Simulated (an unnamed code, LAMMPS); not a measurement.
# Convergence of a linear-scaling basis for ionic liquid EMIM+ methanesulfonate at 350 K (189 atoms), part 3 of 4

Aim: test how closely localised support functions follow the reference on ionic liquid EMIM+ methanesulfonate at 350 K (189 atoms), and at what cost. A setting counts as converged where the r.m.s. difference of forces stays under 1 % of the r.m.s. force.

unnamed code; Kohn-Sham DFT, PBE+D4, PAW (set soft_2), plane waves.

The cell: 49 C, 14 N, 98 H, 7 S and 21 O. The network of contacts between molecules at the start is that of the classical potential that made the cell. The density was typed from a rule of thumb and may lie off the real one at this temperature. Sampling is at Γ alone, for a cell whose shortest periodic width is 12 Å.

So far. Step 11 (Support functions medium, radius 4.09 Å): Forces differ from the reference by 0.45 meV/Å r.m.s., 0.040 % of their size, well within a tolerance of 1 %; the energy by -0.40 meV/atom. It took 5.6 times the reference's time (shared host, so rough).

**12. Support functions medium, radius 4.6 Å**

Level of this step: Kohn-Sham DFT, PBE+D4, PAW (set soft_2), localised support functions (medium) (unnamed code).

The radius confines each support function; a larger one gives more freedom and more work per atom. Besides, the program derives a nominal cutoff of 464 eV for this run, against the reference's 750.

Contents of input.yaml:

```yaml
crystal:
  lattice:
    - [12.49841, 0.0, 0.0]
    - [0.0, 12.49841, 0.0]
    - [0.0, 0.0, 12.49841]
  atoms:
    [... the 189 atom lines of step 3 ...]
kpoints:
  mp_grid: { grid: [1, 1, 1] }
hamiltonian:
  xc: pbe
  dispersion: d4
scf:
  occupations: { method: fermi_dirac, width: 0.05 }
  eigensolver: { kind: { support_functions: { accuracy: medium, radius: 4.6 } } }
  max_iter: 150
output:
  forces: true
  eigenvalues: true
```

Run with:

```console
$ dft run input.yaml --threads 8 --pin off --max-ram 15872MiB --backend cpu --events-out ev --progress --plain --runs-dir out
```

Numbers of over 12 decimals in the logs are rounded to 6 here.

Output:

```text
[...]
Crystal: 189 atoms, lattice volume = 1952.380 Å³
Basis set: ecut = 464 eV, 44059 PW (Γ), exchange–correlation on 180×180×180 points (8 copies of the dense FFT grid, shifted against one another)
Bands: 320, of which v1, the nominal top of the filled ones, is band 266 counted from 1 (265 counted from 0)
Symmetry: 1 space group operations
k-points: 1
[...]
SCF iter   1: F=—  HF=-37506.911205 eV  |F-HF|=—  |Δ(HF+E_count)|=         —  Δρ=1.19e-1  dr2=3.04e2  ethr=1.00e-1
[...]
SCF iter  13: F=—  HF=-37466.081945 eV  |F-HF|=—  |Δ(HF+E_count)|=   1.41e-4  Δρ=1.10e-5  dr2=3.78e-6  ethr=3.16e-9  κ⁻¹=1.6e-5(r=7)
SCF iter  14: F=-37466.081945 eV  HF=-37466.081945 eV  |F-HF|=2.29e-7  |Δ(HF+E_count)|=   2.00e-7  Δρ=4.34e-6  dr2=7.34e-7  ethr=7.11e-10
SCF 1 converged in 14 iterations: F = -37466.083305 eV  dr2 = 7.34e-7
[...]
SCF converged after 14 iterations
[...]
Free energy (F): -37466.083305 eV
[...]
Internal energy: -37466.083305 eV  (E = F + TS)
E sigma→0 (E₀):  -37466.083305 eV
Fermi energy:    2.071529 eV
[...]
Σ components = -37466.083305   (vs F -37466.083305, Δ=0.00e0)
--- Forces (eV/Å), atoms counted from 1 ---
  atom   1  C      2.25826114    -1.39556098     1.02602389
  atom   2  C     -2.24589367    -0.58082599     0.85847428
  atom   3  N      2.04978974     0.79238510    -0.28874753
  atom   4  C     -1.94096928    -0.89225238     0.61350446
[...]
atom 189  H      2.02662758     2.20218261    -1.70371966
  max |Σ_I F_I| component: 6.97e-4 eV/Å
--- Band table (eV) ---
[...]
```

The job ended after 2 min (8 threads of Intel Xeon Platinum 8488C (Sapphire Rapids), shared host; peak memory 7.6 GiB; 15 min of CPU time).

Keys that differ from the reference: basis.ecutwfc removed, support_functions.accuracy = "medium", support_functions.radius = 4.6 and scf.max_iter = 150.

Forces differ from the reference by 0.45 meV/Å r.m.s., 0.040 % of their size, well within a tolerance of 1 %; the energy by -0.40 meV/atom. It took 7.6 times the reference's time (shared host, so rough).

**13. Support functions medium, radius 5.11 Å**

The radius confines each support function; a larger one gives more freedom and more work per atom. Besides, the program derives a nominal cutoff of 464 eV for this run, against the reference's 750.

input.yaml, the sections that differ from step 12:

```yaml
scf:
  occupations: { method: fermi_dirac, width: 0.05 }
  eigensolver: { kind: { support_functions: { accuracy: medium, radius: 5.11 } } }
  max_iter: 150
# crystal, kpoints, hamiltonian, output: as in step 12
```

Output:

```text
[...]
Crystal: 189 atoms, lattice volume = 1952.380 Å³
Basis set: ecut = 464 eV, 44059 PW (Γ), exchange–correlation on 180×180×180 points (8 copies of the dense FFT grid, shifted against one another)
Bands: 320, of which v1, the nominal top of the filled ones, is band 266 counted from 1 (265 counted from 0)
Symmetry: 1 space group operations
k-points: 1
[...]
SCF iter   1: F=—  HF=-37506.928126 eV  |F-HF|=—  |Δ(HF+E_count)|=         —  Δρ=1.19e-1  dr2=3.04e2  ethr=1.00e-1
[...]
SCF iter  13: F=—  HF=-37466.082793 eV  |F-HF|=—  |Δ(HF+E_count)|=   6.37e-5  Δρ=1.10e-5  dr2=3.79e-6  ethr=3.15e-9  κ⁻¹=1.6e-5(r=7)
SCF iter  14: F=-37466.082793 eV  HF=-37466.082793 eV  |F-HF|=2.73e-7  |Δ(HF+E_count)|=   2.06e-7  Δρ=4.38e-6  dr2=7.69e-7  ethr=7.12e-10
SCF 1 converged in 14 iterations: F = -37466.083305 eV  dr2 = 7.69e-7
[...]
SCF converged after 14 iterations
[...]
Free energy (F): -37466.083305 eV
[...]
Internal energy: -37466.083305 eV  (E = F + TS)
E sigma→0 (E₀):  -37466.083305 eV
Fermi energy:    2.071526 eV
[...]
Σ components = -37466.083305   (vs F -37466.083305, Δ=0.00e0)
--- Forces (eV/Å), atoms counted from 1 ---
  atom   1  C      2.25827324    -1.39555675     1.02599305
  atom   2  C     -2.24590676    -0.58081817     0.85852201
  atom   3  N      2.04980529     0.79236010    -0.28875588
  atom   4  C     -1.94095725    -0.89225859     0.61354335
[...]
atom 189  H      2.02662032     2.20218879    -1.70372954
  max |Σ_I F_I| component: 7.83e-4 eV/Å
--- Band table (eV) ---
[...]
```

Wall time 2.9 min (8 threads); peak memory 9.6 GiB; 22 min of CPU time.

Keys that differ from the reference: basis.ecutwfc removed, support_functions.accuracy = "medium", support_functions.radius = 5.11 and scf.max_iter = 150.

Forces differ from the reference by 0.45 meV/Å r.m.s., 0.04 % of their size, well within a tolerance of 1 %; the energy by -0.40 meV/atom. It took 11 times the reference's time (shared host, so rough).

**14. The ladder side by side**

Each row is set against the plane-wave reference (Kohn-Sham DFT, PBE+D4, PAW (set soft_2), plane waves; r.m.s. force component 1.12 eV/Å). Energies are set beside the reference only for runs with its functional, potentials and electron count. Times are for 8 threads of Intel Xeon Platinum 8488C (Sapphire Rapids), shared host. The reference's time includes the DOS, ELF, the stress and grids, which some other runs skip.

| run | Δ force, r.m.s. (meV/Å) | share of r.m.s. force (%) | Δ energy (meV/atom) | Δ gap (eV) | cycles | time | host memory (GiB) |
| --- | --- | --- | --- | --- | --- | --- | --- |
| reference | - | - | - | - | 10 | 13 s | 2.9 |
| plane waves at 750 eV (750 eV) | 4.72 | 0.420 | -3.52 | -6.0e-4 | 10 | 16 s | 5.9 |

**15. What each setting buys**

Differences are against the run with plane waves at 750 eV (Kohn-Sham DFT, PBE+D4, PAW (set soft_2), plane waves), whose r.m.s. force component is 1.12 eV/Å. Energies are set beside the reference only for runs with its functional, potentials and electron count. Times are for 8 threads of Intel Xeon Platinum 8488C (Sapphire Rapids), shared host.

| run | Δ force, r.m.s. (meV/Å) | share of r.m.s. force (%) | Δ energy (meV/atom) | Δ gap (eV) | cycles | time | host memory (GiB) |
| --- | --- | --- | --- | --- | --- | --- | --- |
| reference | - | - | - | - | 10 | 16 s | 5.9 |
| support functions medium | 0.551 | 0.049 | -0.401 | -4.0e-4 | 14 | 53 s | 4.8 |
| support functions low | 0.698 | 0.0621 | -0.400 | 0 | 12 | 48 s | 4.8 |
| support functions high | 0.426 | 0.0379 | -0.461 | 0 | 18 | 4.2 min | 12 |
| support functions medium, radius 3.3 Å | 0.583 | 0.0519 | -0.401 | -4.0e-4 | 14 | 52 s | 4.7 |
| support functions medium, radius 3.58 Å | 0.513 | 0.0457 | -0.401 | -2.0e-4 | 14 | 66 s | 5.2 |
| support functions medium, radius 3.81 Å | 0.472 | 0.042 | -0.401 | -2.0e-4 | 14 | 74 s | 5.5 |
| support functions medium, radius 4.09 Å | 0.452 | 0.0403 | -0.401 | -2.0e-4 | 14 | 87 s | 6.2 |
| support functions medium, radius 4.6 Å | 0.452 | 0.0403 | -0.401 | -2.0e-4 | 14 | 2 min | 7.6 |
| support functions medium, radius 5.11 Å | 0.45 | 0.04 | -0.401 | -2.0e-4 | 14 | 2.9 min | 9.6 |

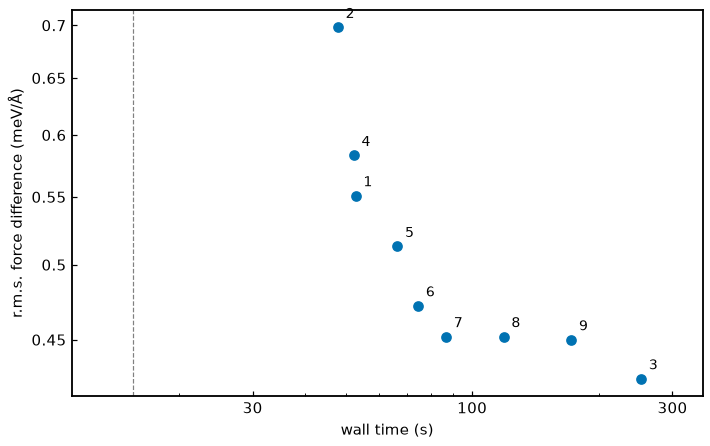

Force difference from the reference against wall time; the dashed line marks the reference's time. Points: 1 support functions medium; 2 support functions low; 3 support functions high; 4 support functions medium, radius 3.3 Å; 5 support functions medium, radius 3.58 Å; 6 support functions medium, radius 3.81 Å; 7 support functions medium, radius 4.09 Å; 8 support functions medium, radius 4.6 Å; 9 support functions medium, radius 5.11 Å.

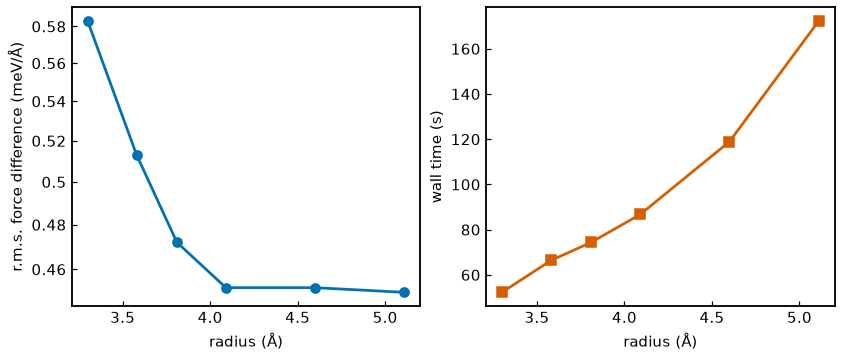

Force difference and time against the radius.

**16. The first run in detail**

The first run, on the default basis, asked for the full analyses, so its electronic structure is set out here.

Neighbours are counted within 1.34 Å (H-C), 1.85 Å (C-C), 1.79 Å (C-N), 2.21 Å (C-S), 1.88 Å (O-S).

Length of the force by element and coordination:

| element | coordination | atoms | mean length of the force (eV/Å) | spread | least | most |
| --- | --- | --- | --- | --- | --- | --- |
| C | all | 49 | 2.04 | 1.04 | 0.404 | 6.18 |
| C | 3 | 21 | 2.23 | 1.24 | 0.677 | 6.18 |
| C | 4 | 28 | 1.90 | 0.837 | 0.404 | 3.46 |
| H | all | 98 | 1.06 | 0.636 | 0.196 | 3.50 |
| N | all | 14 | 2.44 | 0.709 | 1.58 | 3.96 |
| O | all | 21 | 2.30 | 1.12 | 0.596 | 5.25 |
| S | all | 7 | 3.03 | 1.50 | 1.29 | 5.13 |

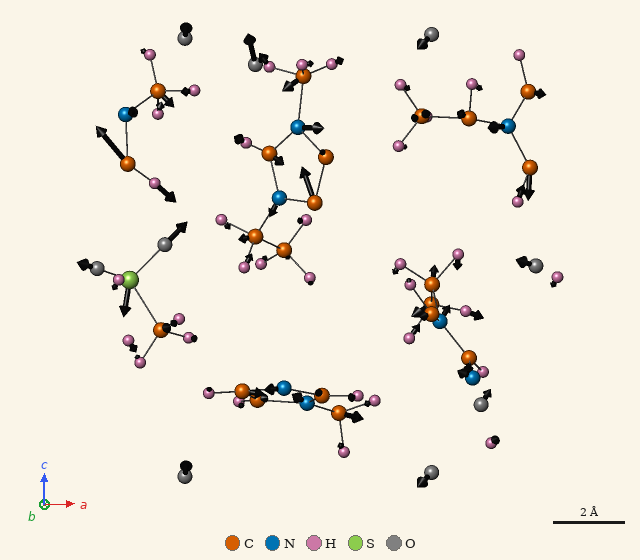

Forces as arrows; the longest in the cell is 6.18 eV/Å. Drawn is a slice 4 Å thick, seen along the normal of the ac plane. Bonds to atoms that aren't drawn are left out.

Intrinsic-atomic-orbital charges by element and coordination:

| element | coordination | atoms | mean charge (e) | spread | least | most |
| --- | --- | --- | --- | --- | --- | --- |
| C | all | 49 | -0.310 | 0.264 | -0.817 | 0.0519 |
| C | 3 | 21 | -0.0718 | 0.0666 | -0.155 | 0.0519 |
| C | 4 | 28 | -0.488 | 0.209 | -0.817 | -0.203 |
| H | all | 98 | 0.201 | 0.0227 | 0.152 | 0.250 |
| N | all | 14 | 0.0068 | 0.0083 | -0.0079 | 0.0232 |
| O | all | 21 | -0.996 | 0.0141 | -1.03 | -0.968 |
| S | all | 7 | 2.33 | 0.0242 | 2.28 | 2.36 |

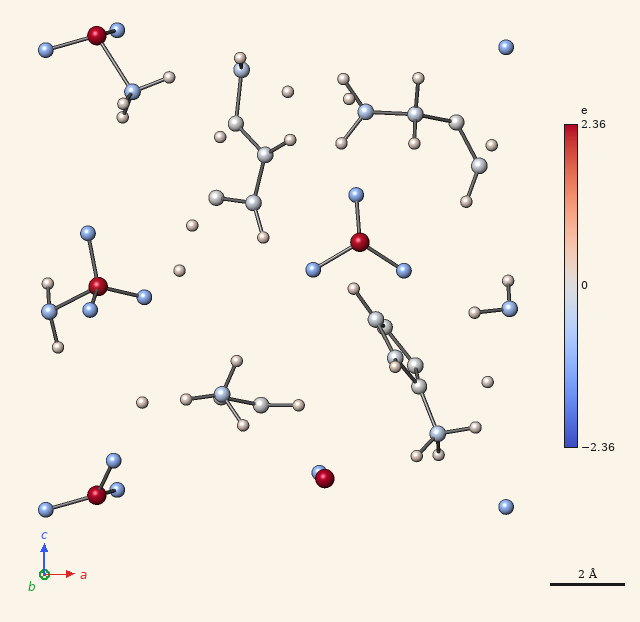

Atoms coloured by intrinsic-atomic-orbital charge. Drawn is a slice 4 Å thick, seen along the normal of the ac plane. Bonds to atoms that aren't drawn are left out.

States in the cell by windows of 1 eV, zero at the Fermi level; the larger projections on atomic orbitals stand beside the total:

| from (eV) | to (eV) | total | C p | O p | H s | N p |
| --- | --- | --- | --- | --- | --- | --- |
| -10 | -9 | 27.6 | 8.5 | 3.4 | 3.0 | 5.5 |
| -9 | -8 | 47.6 | 23.2 | 1.4 | 10.0 | 9.0 |
| -8 | -7 | 62.6 | 24.2 | 12.7 | 9.9 | 4.5 |
| -7 | -6 | 54.4 | 27.4 | 7.4 | 12.6 | 2.9 |
| -6 | -5 | 37.0 | 18.9 | 4.3 | 10.8 | 1.3 |
| -5 | -4 | 32.9 | 7.3 | 15.2 | 4.7 | 4.5 |
| -4 | -3 | 42.4 | 13.5 | 21.7 | 1.9 | 3.8 |
| -3 | -2 | 33.5 | 6.2 | 24.5 | 0.8 | 0.2 |
| -2 | -1 | 11.9 | 0.1 | 11.7 | 0.0 | 0.0 |
| -1 | 1 | 0.0 | 0.0 | 0.0 | 0.0 | 0.0 |
| 1 | 2 | 11.7 | 6.3 | 0.0 | 0.8 | 3.9 |
| 2 | 3 | 18.1 | 11.5 | 0.1 | 1.7 | 2.3 |
| 3 | 4 | 19.3 | 3.1 | 0.2 | 6.3 | 0.4 |
| 4 | 5 | 41.2 | 7.6 | 0.6 | 11.8 | 0.9 |

The curve was stored every 0.10 eV, coarse against its broadening of 0.08 eV, so these counts are rough.

Between -25 and -10 eV lie 182 more states.

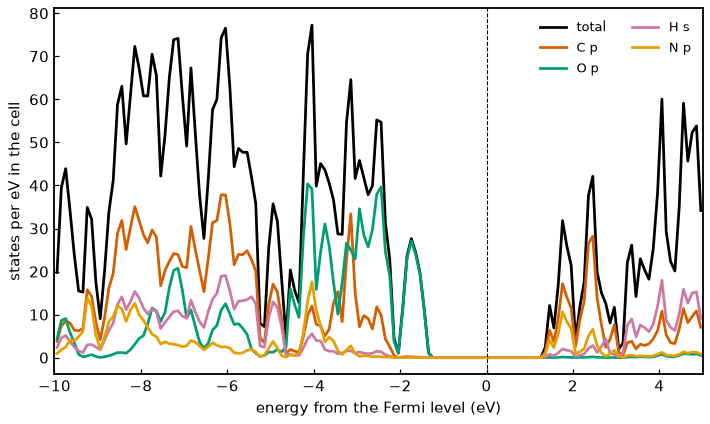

Total and projected density of states, with the broadening of the input.

The levels nearest the highest filled one (over half full), pooled over k-points and spins:

| level less the highest filled one (eV) | occupation |
| --- | --- |
| -0.415 | 2 |
| -0.327 | 2 |
| -0.259 | 2 |
| -0.188 | 2 |
| -0.103 | 2 |
| 0 | 2 |
| 2.96 | 0 |
| 3.17 | 0 |
| 3.24 | 0 |
| 3.27 | 0 |
| 3.40 | 0 |
| 3.41 | 0 |

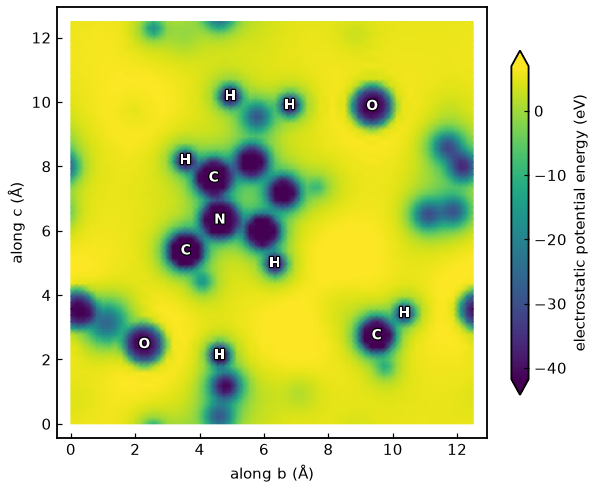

Electrostatic potential energy in the bc plane at fractional x = 0.005, with atoms of H and C and N and O within 0.2 Å of it. With pseudopotentials it is smooth inside the atoms' cores, unlike the true potential. The map starts off the cell's origin, so that atoms lie inside it.

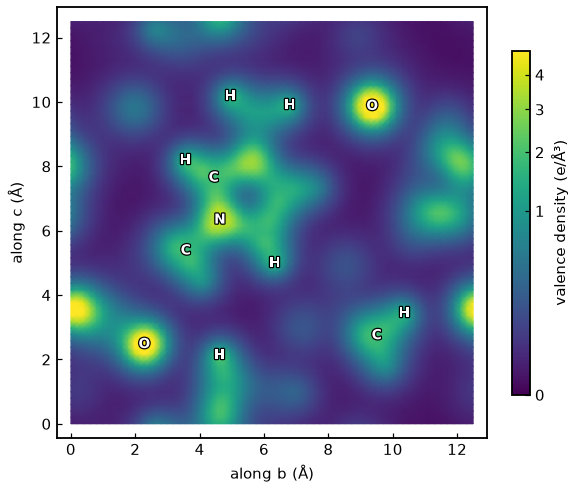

Valence density in the bc plane at fractional x = 0.005, with atoms of H and C and N and O within 0.2 Å of it. It is the smooth field of the valence electrons, not physical close to the nuclei. The map starts off the cell's origin, so that atoms lie inside it. The colour scale is stretched toward low values.

Mean intrinsic-atomic-orbital charges: C -0.31, H +0.20, N +0.01, O -1.00, S +2.33 e. The largest share in the top eV of filled states is O p (89 % of the projected weight), and in the lowest eV of empty states C p (66 % of the projected weight).

(Continued in part 4 of 4.)

[Logs are printed without paths, hosts, clocks, repeated set-up lines and the standing remarks that a program may print on its own settings, such as how far it seeks lower states.]

[Hosts, paths, dates, database ids (printed as entryN), source tags and the programs' standing remarks are cut or masked in the printed files.]
